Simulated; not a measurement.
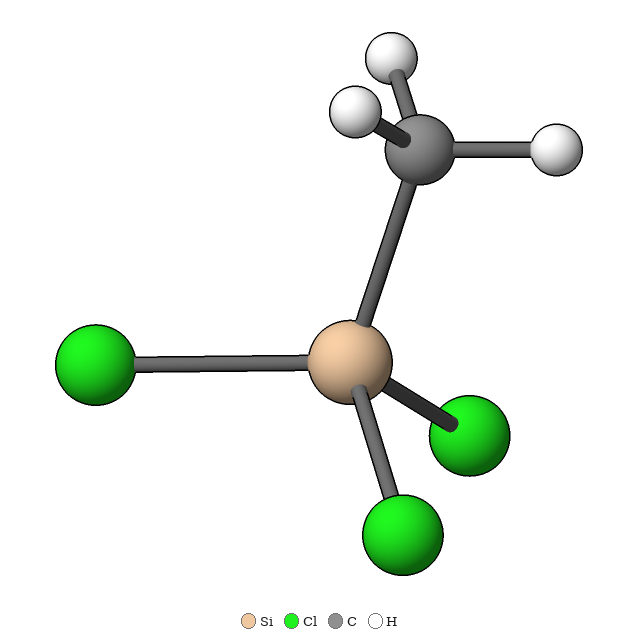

Harmonic vibrations computed with RKS PBE0-D4/def2-TZVP at a stationary point of the same level.

How many imaginary frequencies does it have?

A minimum: no imaginary frequency, and the lowest mode lies at 153 cm⁻¹.

List the wavenumbers.

18 modes: 153, 153, 168, 216, 216, 232, 451, 583, 584, 765, 812, 812, 1282, 1439, 1439, 3060, 3154, 3154 cm⁻¹.

The PBE0-D4/def2-TZVP vibrational analysis behind this (8 atoms in its input) took 3.3 min on 8 threads of Intel Xeon at 2.5 GHz. The host was shared with other jobs. The program was a development build.
